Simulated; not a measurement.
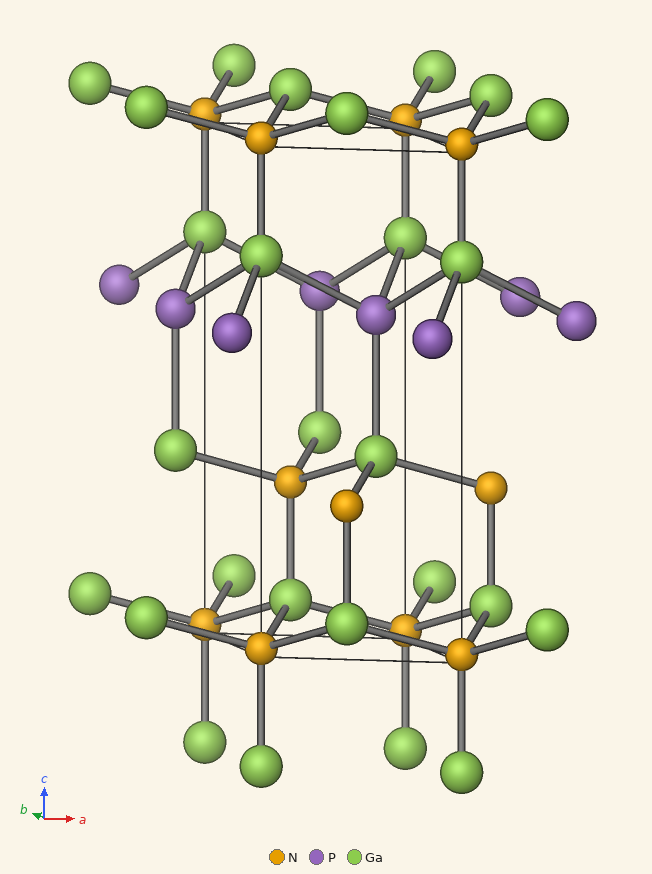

Drawn in the ball-and-stick manner and seen slightly off an axis. The frame is the conventional unit cell; atoms at its boundary are shown with their periodic copies. Atoms outside the box are added where they are bonded to one inside.

Ga3PN2, space group P3m1 (No. 156), a = 3.396 Å, b = 3.396 Å, c = 8.445 Å, α = 90.00°, β = 90.00°, γ = 120.00°. Origin of the cell: a structure type filled with these elements by a generator (whether the compound takes this form wasn't checked). Earlier steps of the study, as a rule a relaxation of our own, may have changed the cell and positions, so they can lie some per cent off the listed ones. A calculation with the program used it as input.

This one geometry was computed with an electronic-structure code (DFT, plane waves, PAW) at three levels of theory: PBE with spin-orbit coupling, PBE and r2SCAN. It was relaxed beforehand with r2SCAN.

Which level gives the highest pressure at this volume, and what does that say about its equilibrium volume?

Answer. Highest: PBE with spin-orbit coupling (4.5 GPa) and PBE (4.5 GPa), which points to the largest equilibrium volume. Lowest, with the smallest volume: r2SCAN (0.0 GPa). Levels within 0.5 GPa of each other can't be told apart.

How does the band gap change with the level of theory?

Answer. All levels give a metal, though semilocal functionals underestimate gaps and can close a small one.

Collect the results in a table.

Answer.
| level | cutoff (eV) | k-mesh of the run's cell | gap (eV) | pressure (GPa) |
| --- | --- | --- | --- | --- |
| PBE with spin-orbit coupling | 420 | 12×12×4 | metal | 4.5 |
| PBE | 420 | 12×12×4 | metal | 4.5 |
| r2SCAN | 500 | 12×12×4 | metal | 0.0 |

Gaps are taken on the k-mesh, the band path or extra points of each run.

Timing: 3 timed runs behind this (inputs of 6 atoms) took 4.6 to 20 s of wall time each, on 4 threads of Intel Xeon 6975P-C (Granite Rapids). For example: PBE band structure, 4.6 s; r2SCAN single point, 6.5 s. Launch command: `dft run input.yaml --threads 4 --pin off --max-ram 6451MiB --backend cpu --events-out ev --progress --plain --runs-dir out`. Each time covers all that its run computed. The hosts were shared with other jobs. The program was a development build.
